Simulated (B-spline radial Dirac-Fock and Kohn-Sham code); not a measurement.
At⁵⁺, configuration [Xe] 4f14 5d10 6s2, inside a Watson sphere of charge −5 and radius 1.6 Å that stands in for a crystal. Method: Dirac–Fock ΔSCF (average of configuration, Fermi nucleus, Breit and QED terms, no correlation) (computed with a radial B-spline solver).

Predict the main features of the following plot. Bars give the relaxation, Breit and QED contributions (eV) to the binding energies of the deepest subshells, counted from the Koopmans value, on an axis that is logarithmic beyond ±1 eV.

For 1s (bound by 95.741 keV) relaxation contributes −95.8 eV, the Breit interaction −365 eV and QED −194 eV, so Breit is the largest correction there. For 3p1/2 the three are −32.4 eV, −14 eV and −0.50 eV. Relaxation is largest in size for 1s.

The result:

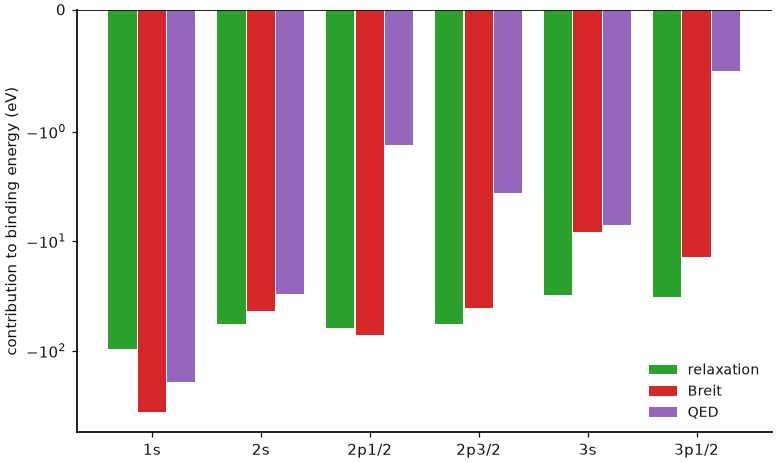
